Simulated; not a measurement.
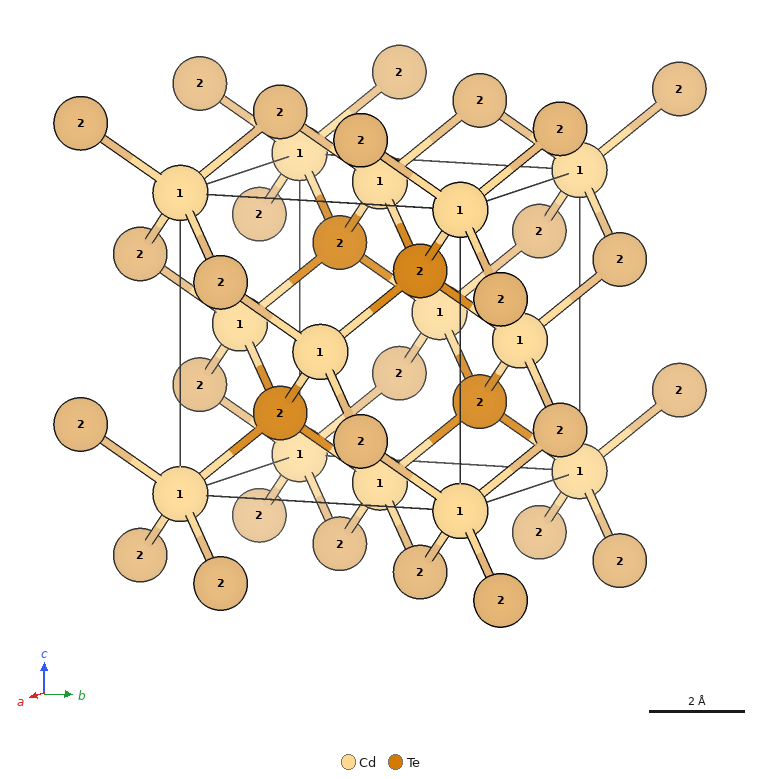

Figure 1. The structure as given in the input (ball-and-stick view of the cell 4 times as large as that of the calculation, set on its symmetry axes, seen slightly off an axis; neighbours outside the cell are drawn fainter; atoms are numbered from 1 in the order of the input). Near neighbours in the crystal (not all of them lie inside the picture): Cd has 4 Te at 2.78 Å; Te has 4 Cd at 2.78 Å.

**Single-point calculation of CdTe**

System: CdTe (2 atoms in the cell).
Method: DFT r2SCAN, scalar-relativistic, plane waves, PAW, no spin polarisation.

It belongs to a series of runs on one base structure; here: bands on a fine mesh, Fermi surface. Figures and captions count atoms from 1; the log counts them from 0 in places.

## Input
```yaml
crystal:
  lattice:
    - [0.0, 3.2049986979, 3.2049986979]
    - [3.2049986979, 0.0, 3.2049986979]
    - [3.2049986979, 3.2049986979, 0.0]
  atoms:
    - { symbol: Cd, position: [0.0, 0.0, 0.0] }
    - { symbol: Te, position: [0.25, 0.25, 0.25] }
basis:
  ecutwfc: 500
  ecutrho_ratio: 4
kpoints:
  mp_grid: { grid: [10, 10, 10] }
hamiltonian:
  xc: r2scan
scf:
  occupations: { method: gaussian, width: 0.05 }
output:
  forces: true
  stress: true
  eigenvalues: true
  eigenstates:
    nscf_kmesh: { grid: [16, 16, 16] }
    de_dk: true
    e_range: [-2.5, 3.887273031531]
  write_density: true
  write_potential: true
  elf: true
  volumetric_format: npy
```

Launch command:
```bash
dft run input.yaml --threads 4 --pin off --max-ram 9216MiB --backend cpu --events-out ev --progress --plain --runs-dir out
```

## Output
```
Engine: dft, aarch64-unknown-linux-gnu
Pseudopotentials: kind: paw
Pseudopotential: Cd, paw, valence charge 20, recommended cutoff 500 eV (meta_gga), Cd.paw
Pseudopotential: Te, paw, valence charge 16, recommended cutoff 500 eV (meta_gga), Te.paw
Functional definition: r2SCAN
  parameter k0 = 0.174
  parameter k1 = 0.065
  parameter a1 = 4.9479
  exchange = r2scan_x(k0 = k0, k1 = k1, a1 = a1)
  correlation = r2scan_c
Crystal: 2 atoms, lattice volume = 65.844 Å³
Basis set: ecut = 500 eV, 1687 PW (Γ), exchange–correlation on 144×144×144 points (64 copies of the dense FFT grid, shifted against one another)
Bands: 22, of which v1, the nominal top of the filled ones, is band 18 counted from 1 (17 counted from 0)
Symmetry: 24 space group operations
Space group: F-43m (ITA 216), of the structure as read, at distance tolerance 4.0e-5 Å
k-points: 47 of 1000 (time reversal used)
Non-local potential: Cd, projectors of the file, l = 0: 3, l = 1: 2, l = 2: 2, l = 3: 1
Non-local potential: Te, projectors of the file, l = 0: 2, l = 1: 2, l = 2: 2, l = 3: 2
PAW form: soft (Blöchl's): semilocal exchange-correlation on the pseudo side does not see the compensation charge
PAW frozen core: Cd, regenerated for the run's functional (the file was generated under x = pbe(κ = 0.804, μ = 0.2195149727645171), c = pbe(β = 0.06672455060314922))
PAW frozen core: Te, regenerated for the run's functional (the file was generated under x = pbe(κ = 0.804, μ = 0.2195149727645171), c = pbe(β = 0.06672455060314922))
PAW one-centre angular grid: Cd, 590 points (default); XC on 160 Gauss nodes
PAW one-centre angular grid: Te, 590 points (default); XC on 160 Gauss nodes
Initial density: superposition of atomic densities (neutral atoms: chi_scale 0, normalization atom), corrected by the library's trained network
Initial wavefunctions: pseudopotential atomic-orbital guess
Functional: x = r2scan, c = r2scan; τ floored in thin density (d = 2e-4 eV/Å³)
SCF iter   1: F=—  HF=-15264.088703 eV  |F-HF|=—  |Δ(HF+E_count)|=         —  Δρ=4.52e-3  dr2=8.52e-3  dr2_τ=1.08e-2  ethr=1.77e-3  ⟨swp⟩=6.0  Hψ=4935  notcnv=0
preconditioner: auto → none  [insulator: Δε(μ)=1.338 eV  Ē_g=12.217 eV  σ=0.050 eV  W_gap=1.00  n_scr=14 (ndim 8)  ℏωp=19.4 eV  f_vac=0.180  D(μ)=0.00/eV (n_scr^D=0)  ε∞_Penn≈3.5]
SCF iter   2: F=—  HF=-15264.096054 eV  |F-HF|=—  |Δ(HF+E_count)|=   7.35e-3  Δρ=2.32e-3  dr2=1.50e-3  dr2_τ=3.34e-4  ethr=2.37e-5  ⟨swp⟩=3.0  Hψ=2463  notcnv=0
SCF iter   3: F=—  HF=-15264.096582 eV  |F-HF|=—  |Δ(HF+E_count)|=   5.28e-4  Δρ=1.10e-3  dr2=3.72e-4  dr2_τ=4.70e-5  ethr=4.16e-6  ⟨swp⟩=2.0  Hψ=1408  notcnv=0
SCF iter   4: F=—  HF=-15264.096782 eV  |F-HF|=—  |Δ(HF+E_count)|=   2.00e-4  Δρ=1.06e-4  dr2=6.79e-6  dr2_τ=4.52e-7  ethr=1.03e-6  ⟨swp⟩=2.0  Hψ=1880  notcnv=0
SCF iter   5: F=—  HF=-15264.096765 eV  |F-HF|=—  |Δ(HF+E_count)|=   1.74e-5  Δρ=2.96e-5  dr2=2.19e-7  dr2_τ=2.07e-8  ethr=1.88e-8  ⟨swp⟩=2.7  Hψ=1812  notcnv=0
SCF iter   6: F=—  HF=-15264.096761 eV  |F-HF|=—  |Δ(HF+E_count)|=   4.22e-6  Δρ=4.94e-6  dr2=6.23e-9  dr2_τ=1.22e-9  ethr=6.07e-10  ⟨swp⟩=2.1  Hψ=1732  notcnv=0
SCF iter   7: F=—  HF=-15264.096761 eV  |F-HF|=—  |Δ(HF+E_count)|=   7.65e-9  Δρ=7.34e-7  dr2=1.42e-10  dr2_τ=2.15e-11  ethr=1.73e-11  ⟨swp⟩=2.6  Hψ=1880  notcnv=0
SCF iter   8: F=-15264.096761 eV  HF=-15264.096761 eV  |F-HF|=1.82e-12  |Δ(HF+E_count)|=  1.42e-10  Δρ=9.37e-8  dr2=3.10e-12  dr2_τ=5.81e-13  ethr=1.00e-12  ⟨swp⟩=6.9  Hψ=4662  notcnv=0
SCF 1 converged in 8 iterations: F = -15264.096761 eV  dr2 = 3.10e-12
  greatest PAW one-centre occupation: 1.001 electrons in one spin orbital (limit 2), on the Cd atom at site 0 (counted from 0), in its partial waves of l = 1
NSCF: frozen V_eff on 145 k-points
SCF converged after 8 iterations
Free energy (F): -15264.096761 eV
Harris-Foulkes:  -15264.096761 eV  (|F-HF|=1.82e-12)
Internal energy: -15264.096761 eV  (E = F + TS)
E sigma→0 (E₀):  -15264.096761 eV
Fermi energy:    8.384074 eV
--- Per-component energies (eV) ---
  E_band       = -813.410485
  E_kinetic    = 686.724734
  E_local      = -5349.248654  (includes V_loc(G=0)·N_el)
  E_nonlocal   = -275.769724
  E_hartree    = 2706.062665
  E_xc         = -284.100177
  E_vxc        = -358.521339  (∫ρ·V_xc dr)
  E_paw        = -8792.738750  (= ΣΔE_a)
  E_vpaw       = -952.976462  (= ΣTr[D̂ρ^β])
  E_aug_tail   = -0.000031  (compensation charges beyond the density's cutoff)
  E_vtau       = 24.255644  (kinetic-family band-sum trace: ∫τ·v_τ [+ j·A + Jᵃ·Aᵃ] dr)
  E_ewald      = -3954.746908
  E_core_change = -0.279915  (= ΣΔE_core)
  E_smearing   = -0.000000  (= −TS)
  E_closure    = -0.000000  (closes the sum)
  Σ components = -15264.096761   (vs F -15264.096761, Δ=0.00e0)
--- Forces (eV/Å), atoms counted from 1 ---
  atom   1  Cd     0.00000000    -0.00000000     0.00000000
  atom   2  Te    -0.00000000     0.00000000     0.00000000
  max |Σ_I F_I| component: 1.20e-16 eV/Å
--- Stress (GPa, compression-positive) ---
        3.226066       0.000000       0.000000
        0.000000       3.226066       0.000000
       -0.000000       0.000000       3.226066
  P = ⅓ Tr σ = 3.2261 GPa (32.261 kbar)
--- Band table (eV; the first three rows and the last of 47) ---
  k-point 0: bands = ["-97.3306", "-57.4826", "-57.4826", "-57.4826", "-29.1629", "-29.1629", "-29.1629", "-29.1500", "-29.1500", "-4.0348", "-1.0191", "-1.0191", "-1.0191", "-0.7118", "-0.7118", "7.6894", "7.6894", "7.6894", "9.0767", "12.7177", "12.7177", "12.7177"]
  k-point 1: bands = ["-97.3306", "-57.4826", "-57.4826", "-57.4826", "-29.1629", "-29.1629", "-29.1629", "-29.1500", "-29.1500", "-3.9925", "-1.0107", "-1.0107", "-0.9866", "-0.7125", "-0.7125", "6.8354", "7.5914", "7.5914", "9.6959", "12.6663", "12.8704", "12.8704"]
  k-point 2: bands = ["-97.3306", "-57.4826", "-57.4826", "-57.4826", "-29.1629", "-29.1628", "-29.1628", "-29.1500", "-29.1500", "-3.8814", "-0.9896", "-0.9896", "-0.8794", "-0.7130", "-0.7130", "5.5259", "7.3578", "7.3578", "10.1599", "13.0727", "13.1791", "13.1791"]
  k-point 46: bands = ["-97.3306", "-57.4827", "-57.4827", "-57.4826", "-29.1631", "-29.1626", "-29.1621", "-29.1500", "-29.1496", "-3.4651", "-0.8689", "-0.8682", "-0.7549", "-0.7055", "-0.0542", "3.3023", "5.2192", "5.3390", "12.1919", "12.1960", "14.3627", "14.7473"]
--- Fermi surface from the table of eigenstates not read: on its mesh, or on one of the eight of every second point, the electrons fill whole bands (an insulator's do; a metal wants a denser output.eigenstates.nscf_kmesh) ---
```

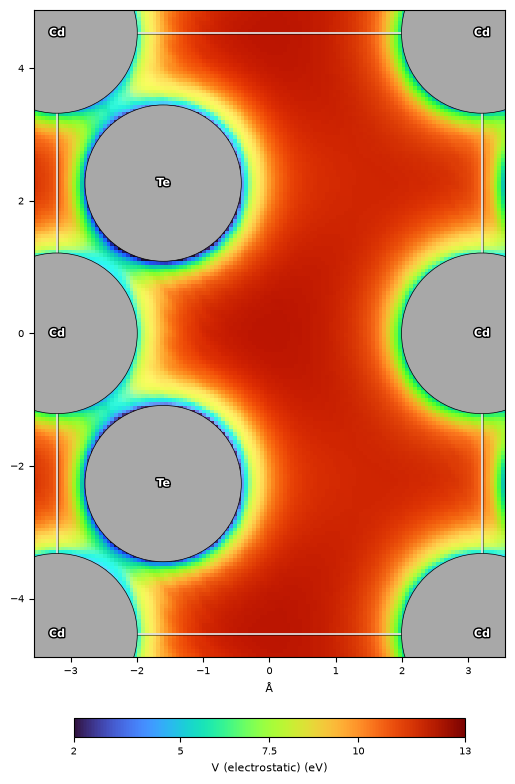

Figure 2. Electrostatic potential energy of an electron on the (011) plane of the conventional cell. Grey discs, where drawn, cover atomic cores. Atoms in the plane: Cd and Te. Outside the cores the potential energy rises away from the atoms and is highest about 2.8 Å from the nearest atoms; outside the discs it spans about 11 eV, and its zero is arbitrary. Core electrons are frozen (PAW), so the fields are smoothed inside the atomic spheres.

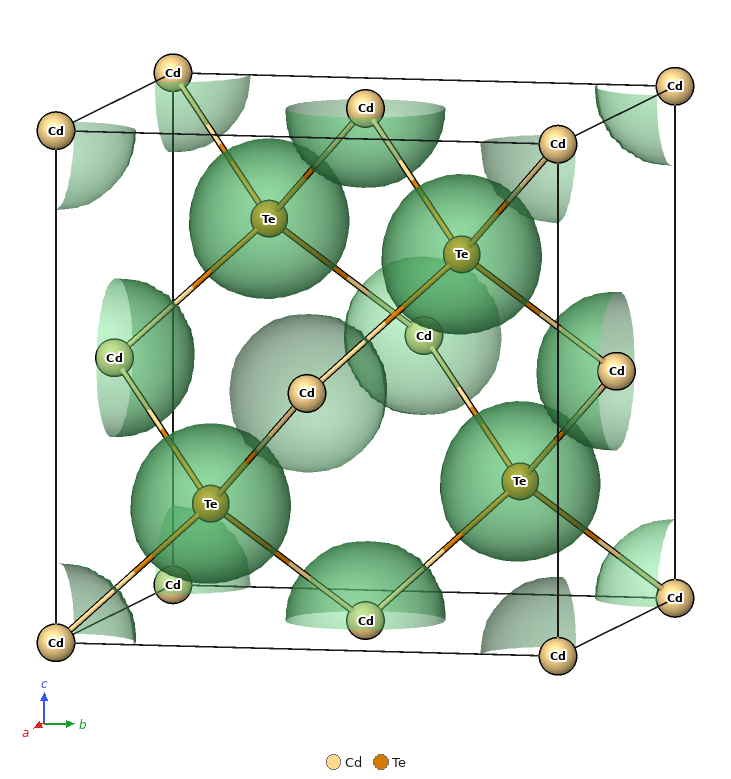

Figure 3. Isosurface of the valence charge density (pseudo) at 0.6 e/Å³ (green), seen slightly off an axis. Sticks mark near contacts. The outline is the cell set on symmetry axes. At this value the density breaks into separate islands; it holds about 80 % of the electrons treated as valence (semicore included). It is pinched off along the Cd–Te (2.78 Å) contacts. On the grid the lowest density along these lines, outside the cores, is 0.35 e/Å³ (Cd–Te, 2.78 Å).

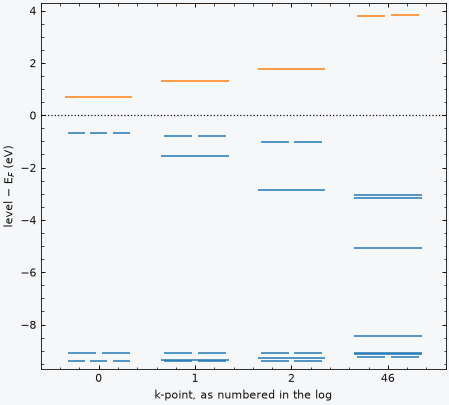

Figure 4. Kohn–Sham levels near the Fermi level (dotted) at the few k-points that the log prints; levels within 0.02 eV of each other stand side by side. Among these points the highest filled and lowest empty levels are 1.39 eV apart, which is the gap on the mesh.

## Key numbers

| quantity | value |
| --- | --- |
| outcome | converged |
| space group (tolerance 0.01 Å) | F-43m (216) |
| electrons treated | 36 |
| free energy | −15264.0968 eV |
| Fermi energy | 8.384 eV |
| gap on the k-point mesh | 1.39 eV |
| pressure | 3.23 GPa |
| largest force (length of the vector) | under 0.001 eV/Å |
| hardware | 4 threads of Arm Neoverse V1, 112 GiB of memory available, shared host |
| wall time | 14 s (CPU time 56 s) |
| peak memory | 0.62 GiB |
